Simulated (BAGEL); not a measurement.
**One shape, several levels: doublet C4H4Cl**

Wanted: a comparison of 5 runs (UHF/STO-3G, ROHF/6-31G*, UHF/6-31G*, ROHF/cc-pVDZ, UHF/cc-pVDZ) of doublet C4H4Cl. 

The results are computed with BAGEL 1.2.2.

1 further run of the same task is left out (it didn't finish).

### Step 1. The structure to begin with

C4H4Cl has 9 atoms, charge 0, and is taken as a doublet. As SMILES of the parent species, `CC#C[CH-]Cl`. The shape is that of a GFN2-xTB optimisation. That shape belongs to the parent species and isn't relaxed for this state.

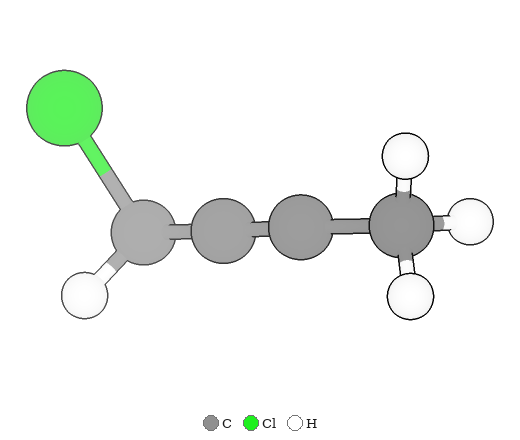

The structure, seen from a chosen angle (carbon grey, chlorine green, hydrogen white).

### Step 2. A single-point energy at UHF/STO-3G (density fitting with qzvpp-jkfit) (run 1)

Contents of input.json:

```json
{ "bagel": [

{
  "title": "molecule",
  "basis": "sto-3g",
  "df_basis": "qzvpp-jkfit",
  "angstrom": true,
  "geometry": [
    { "atom": "C", "xyz": [       0.072910,      -1.692720,      -0.663650 ] },
    { "atom": "C", "xyz": [       0.079380,      -0.353980,      -0.089780 ] },
    { "atom": "C", "xyz": [      -0.053190,       0.728370,       0.450120 ] },
    { "atom": "C", "xyz": [      -0.371070,       1.929640,       1.069650 ] },
    { "atom": "Cl", "xyz": [      -0.296360,       3.330340,      -0.154030 ] },
    { "atom": "H", "xyz": [      -0.913040,      -2.178430,      -0.589510 ] },
    { "atom": "H", "xyz": [       0.800940,      -2.337550,      -0.155010 ] },
    { "atom": "H", "xyz": [       0.345050,      -1.653630,      -1.724540 ] },
    { "atom": "H", "xyz": [       0.335390,       2.227970,       1.856750 ] }
  ]
},

{
  "title": "uhf",
  "nopen": 1
},

{
  "title": "print",
  "file": "orbitals.molden",
  "orbitals": true
}

]}
```

On the command line:

```bash
$ BAGEL_NUM_THREADS=1 BAGEL input.json > input.out
```

Output:

```text
* using 1 threads per process

  ===============================================================
  ===============================================================

  *** Geometry ***

  { "atom" : "C", "xyz" : [      0.137780,     -3.198777,     -1.254117 ] },
  { "atom" : "C", "xyz" : [      0.150006,     -0.668925,     -0.169660 ] },
  { "atom" : "C", "xyz" : [     -0.100515,      1.376420,      0.850604 ] },
  { "atom" : "C", "xyz" : [     -0.701221,      3.646491,      2.021346 ] },
  { "atom" : "Cl", "xyz" : [     -0.560039,      6.293431,     -0.291075 ] },
  { "atom" : "H", "xyz" : [     -1.725396,     -4.116636,     -1.114012 ] },
  { "atom" : "H", "xyz" : [      1.513557,     -4.417329,     -0.292926 ] },
  { "atom" : "H", "xyz" : [      0.652050,     -3.124908,     -3.258908 ] },
  { "atom" : "H", "xyz" : [      0.633795,      4.210253,      3.508749 ] },

  Number of auxiliary basis functions:      500

  Since a DF basis is specified, we compute 2- and 3-index integrals:
    o Being stored without compression. Storage requirement is 0.004 GB

  Number of basis functions:       33
  Number of electrons      :       45

    * METHOD: MOLECULE                             0.17

  *** Open-shell HF ***

  === Nuclear Repulsion ===
   170.1390989257

      * DIIS with orbital gradients will be used.

  === UHF iteration (sto-3g) ===
      0       -606.29308106          0.02219899           0.05
      1       -606.37577047          0.00694285           0.05
      2       -606.38867593          0.00305767           0.05
      3       -606.39268059          0.00148380           0.05
      4       -606.39581686          0.00046371           0.05
      5       -606.39687612          0.00036301           0.05
      6       -606.39748079          0.00023661           0.05
      7       -606.39835222          0.00019284           0.05
      8       -606.40018371          0.00010016           0.05
      9       -606.40075799          0.00007244           0.05
     10       -606.40146864          0.00004188           0.05
     11       -606.40161608          0.00002028           0.05
     12       -606.40164840          0.00000927           0.05
     13       -606.40166071          0.00000593           0.05
     14       -606.40166206          0.00000313           0.05
     15       -606.40166239          0.00000126           0.05
     16       -606.40166239          0.00000070           0.05
     17       -606.40166240          0.00000035           0.05
     18       -606.40166240          0.00000013           0.05
     19       -606.40166240          0.00000006           0.05
     20       -606.40166240          0.00000003           0.05
     21       -606.40166240          0.00000002           0.05
     22       -606.40166240          0.00000001           0.05
     23       -606.40166240          0.00000001           0.05
    * SCF iteration converged.

    * S^2 (UHF) is 1.1261

    * Permanent dipole moment:
           (   -0.150121,     1.155604,    -0.340264) a.u.

    * METHOD: UHF                                  1.25

    * METHOD: PRINT                                0.00

  ===============================================================
```

Wall time 1.6 s (1 thread of Arm Neoverse V2, shared host).

### Step 3. A single-point energy at ROHF/6-31G(d) (density fitting with qzvpp-jkfit, spherical functions) (run 2)

Contents of input.json:

```json
{ "bagel" : [

{
  "title" : "molecule",
  "basis" : "6-31gs.json",
  "df_basis" : "qzvpp-jkfit",
  "angstrom" : true,
  "geometry" : [
    { "atom" : "C", "xyz" : [       0.072910,      -1.692720,      -0.663650 ] },
    { "atom" : "C", "xyz" : [       0.079380,      -0.353980,      -0.089780 ] },
    { "atom" : "C", "xyz" : [      -0.053190,       0.728370,       0.450120 ] },
    { "atom" : "C", "xyz" : [      -0.371070,       1.929640,       1.069650 ] },
    { "atom" : "Cl", "xyz" : [      -0.296360,       3.330340,      -0.154030 ] },
    { "atom" : "H", "xyz" : [      -0.913040,      -2.178430,      -0.589510 ] },
    { "atom" : "H", "xyz" : [       0.800940,      -2.337550,      -0.155010 ] },
    { "atom" : "H", "xyz" : [       0.345050,      -1.653630,      -1.724540 ] },
    { "atom" : "H", "xyz" : [       0.335390,       2.227970,       1.856750 ] }
  ]
},

{
  "title" : "rohf",
  "nopen" : 1
},

{
  "title" : "print",
  "file" : "orbitals.molden",
  "orbitals" : true
}

]}
```

The basis set 6-31G* is read from a file made from the Basis Set Exchange's data (not shown).

On the command line:

```bash
$ BAGEL_NUM_THREADS=1 BAGEL input.json > input.out
```

Output:

```text
* using 1 threads per process

  ===============================================================
  ===============================================================

  *** Geometry ***

  { "atom" : "C", "xyz" : [      0.137780,     -3.198777,     -1.254117 ] },
  { "atom" : "C", "xyz" : [      0.150006,     -0.668925,     -0.169660 ] },
  { "atom" : "C", "xyz" : [     -0.100515,      1.376420,      0.850604 ] },
  { "atom" : "C", "xyz" : [     -0.701221,      3.646491,      2.021346 ] },
  { "atom" : "Cl", "xyz" : [     -0.560039,      6.293431,     -0.291075 ] },
  { "atom" : "H", "xyz" : [     -1.725396,     -4.116636,     -1.114012 ] },
  { "atom" : "H", "xyz" : [      1.513557,     -4.417329,     -0.292926 ] },
  { "atom" : "H", "xyz" : [      0.652050,     -3.124908,     -3.258908 ] },
  { "atom" : "H", "xyz" : [      0.633795,      4.210253,      3.508749 ] },

  Number of auxiliary basis functions:      500

  Since a DF basis is specified, we compute 2- and 3-index integrals:
    o Being stored without compression. Storage requirement is 0.027 GB

  Number of basis functions:       82
  Number of electrons      :       45

    * METHOD: MOLECULE                             0.24

  *** Open-shell HF ***

  === Nuclear Repulsion ===
   170.1390989257

      * DIIS with orbital gradients will be used.

  === ROHF iteration (6-31gs.json) ===
      0       -613.04706915          0.02308174           0.14
      1       -613.13324992          0.00889376           0.14
      2       -613.14599656          0.00514889           0.14
      3       -613.15117319          0.00208797           0.14
      4       -613.15342826          0.00138582           0.14
      5       -613.15486487          0.00084263           0.14
      6       -613.15550516          0.00023879           0.14
      7       -613.15618232          0.00011278           0.14
      8       -613.15625353          0.00006514           0.14
      9       -613.15625026          0.00002899           0.15
     10       -613.15624580          0.00001415           0.15
     11       -613.15625167          0.00000598           0.14
     12       -613.15625200          0.00000268           0.14
     13       -613.15625397          0.00000125           0.14
     14       -613.15625390          0.00000065           0.14
     15       -613.15625393          0.00000029           0.14
     16       -613.15625386          0.00000013           0.14
     17       -613.15625380          0.00000006           0.14
     18       -613.15625377          0.00000003           0.15
     19       -613.15625376          0.00000002           0.15
     20       -613.15625376          0.00000001           0.15
     21       -613.15625376          0.00000001           0.15
    * SCF iteration converged.

    * S^2 (ROHF) is 0.7500

    * Permanent dipole moment:
           (   -0.213457,     1.191741,    -0.231069) a.u.

    * METHOD: ROHF                                 3.29

    * METHOD: PRINT                                0.01

  ===============================================================
```

Run time: 3.9 s. Hardware: 1 thread of Arm Neoverse V2, shared host; peak memory 0.12 GiB.

Runs 3 to 4 aren't shown in full; the table further down has their settings and results.

### Step 4. The energy at UHF/cc-pVDZ (density fitting with qzvpp-jkfit) (run 5)

Contents of job.json:

```json
{ "bagel": [

{
  "title": "molecule",
  "basis": "cc-pvdz.json",
  "df_basis": "qzvpp-jkfit",
  "angstrom": true,
  "geometry": [
    { "atom": "C", "xyz": [       0.072910,      -1.692720,      -0.663650 ] },
    { "atom": "C", "xyz": [       0.079380,      -0.353980,      -0.089780 ] },
    { "atom": "C", "xyz": [      -0.053190,       0.728370,       0.450120 ] },
    { "atom": "C", "xyz": [      -0.371070,       1.929640,       1.069650 ] },
    { "atom": "Cl", "xyz": [      -0.296360,       3.330340,      -0.154030 ] },
    { "atom": "H", "xyz": [      -0.913040,      -2.178430,      -0.589510 ] },
    { "atom": "H", "xyz": [       0.800940,      -2.337550,      -0.155010 ] },
    { "atom": "H", "xyz": [       0.345050,      -1.653630,      -1.724540 ] },
    { "atom": "H", "xyz": [       0.335390,       2.227970,       1.856750 ] }
  ]
},

{
  "title": "uhf",
  "nopen": 1
},

{
  "title": "print",
  "file": "orbitals.molden",
  "orbitals": true
}

]}
```

The basis set cc-pVDZ is read from a file made from the Basis Set Exchange's data (not shown).

On the command line:

```bash
$ BAGEL_NUM_THREADS=1 BAGEL job.json > job.out
```

Output:

```text
* using 1 threads per process

  ===============================================================
  ===============================================================

  *** Geometry ***

  { "atom" : "C", "xyz" : [      0.137780,     -3.198777,     -1.254117 ] },
  { "atom" : "C", "xyz" : [      0.150006,     -0.668925,     -0.169660 ] },
  { "atom" : "C", "xyz" : [     -0.100515,      1.376420,      0.850604 ] },
  { "atom" : "C", "xyz" : [     -0.701221,      3.646491,      2.021346 ] },
  { "atom" : "Cl", "xyz" : [     -0.560039,      6.293431,     -0.291075 ] },
  { "atom" : "H", "xyz" : [     -1.725396,     -4.116636,     -1.114012 ] },
  { "atom" : "H", "xyz" : [      1.513557,     -4.417329,     -0.292926 ] },
  { "atom" : "H", "xyz" : [      0.652050,     -3.124908,     -3.258908 ] },
  { "atom" : "H", "xyz" : [      0.633795,      4.210253,      3.508749 ] },

  Number of auxiliary basis functions:      500

  Since a DF basis is specified, we compute 2- and 3-index integrals:
    o Being stored without compression. Storage requirement is 0.035 GB

  Number of basis functions:       94
  Number of electrons      :       45

    * METHOD: MOLECULE                             0.25

  *** Open-shell HF ***

  === Nuclear Repulsion ===
   170.1390989257

      * DIIS with orbital gradients will be used.

  === UHF iteration (cc-pvdz.json) ===
      0       -613.06840444          0.01926520           0.19
      1       -613.17890902          0.00784577           0.17
      2       -613.19564751          0.00390861           0.17
      3       -613.20034168          0.00164364           0.17
      4       -613.20276179          0.00073854           0.17
      5       -613.20366053          0.00032869           0.17
      6       -613.20435295          0.00013986           0.18
      7       -613.20461851          0.00008777           0.17
      8       -613.20481320          0.00006904           0.17
      9       -613.20512002          0.00004483           0.17
     10       -613.20530777          0.00003217           0.17
     11       -613.20544640          0.00002310           0.17
     12       -613.20553239          0.00001423           0.17
     13       -613.20558071          0.00000858           0.17
     14       -613.20559184          0.00000478           0.17
     15       -613.20559444          0.00000303           0.17
     16       -613.20559566          0.00000199           0.16
     17       -613.20559638          0.00000122           0.17
     18       -613.20559661          0.00000061           0.17
     19       -613.20559661          0.00000031           0.17
     20       -613.20559661          0.00000014           0.17
     21       -613.20559661          0.00000008           0.17
     22       -613.20559661          0.00000004           0.18
     23       -613.20559661          0.00000003           0.17
     24       -613.20559661          0.00000002           0.17
     25       -613.20559661          0.00000001           0.17
    * SCF iteration converged.

    * S^2 (UHF) is 0.9553

    * Permanent dipole moment:
           (   -0.229092,     1.199588,    -0.180771) a.u.

    * METHOD: UHF                                  4.69

    * METHOD: PRINT                                0.01

  ===============================================================
```

It took 5.1 s on 1 thread of Arm Neoverse V2, shared host; peak memory 0.13 GiB.

### Step 5. Overview of the runs

```csv
run,level,energy (Eh),dipole moment (D),⟨S²⟩,wall time
1,UHF/STO-3G (density fitting with qzvpp-jkfit),-606.401662,3.09,1.126,1.6 s
2,"ROHF/6-31G* (density fitting with qzvpp-jkfit, spherical functions)",-613.156254,3.13,0.750,3.9 s
3,"UHF/6-31G* (density fitting with qzvpp-jkfit, spherical functions)",-613.168749,3.21,0.969,5.1 s
4,ROHF/cc-pVDZ (density fitting with qzvpp-jkfit),-613.193338,3.05,0.750,4.5 s
5,UHF/cc-pVDZ (density fitting with qzvpp-jkfit),-613.205597,3.14,0.955,5.1 s
```

### Step 6. Outcome

| quantity | value |
| --- | --- |
| run 5: total energy | -613.20560 Eh |
| run 5: dipole moment | 3.14 D |
| run 5: ⟨S²⟩ | 0.955 |

The dipole moment (its size) runs from 3.05 D (ROHF/cc-pVDZ) to 3.21 D (UHF/6-31G*). The two ends differ in method and basis. In run 1 the basis is minimal, so the values are rough. Spin contamination of the reference: run 1 ⟨S²⟩ = 1.13, run 3 ⟨S²⟩ = 0.97, run 5 ⟨S²⟩ = 0.96. All runs together took 20 s, the longest 5.1 s.
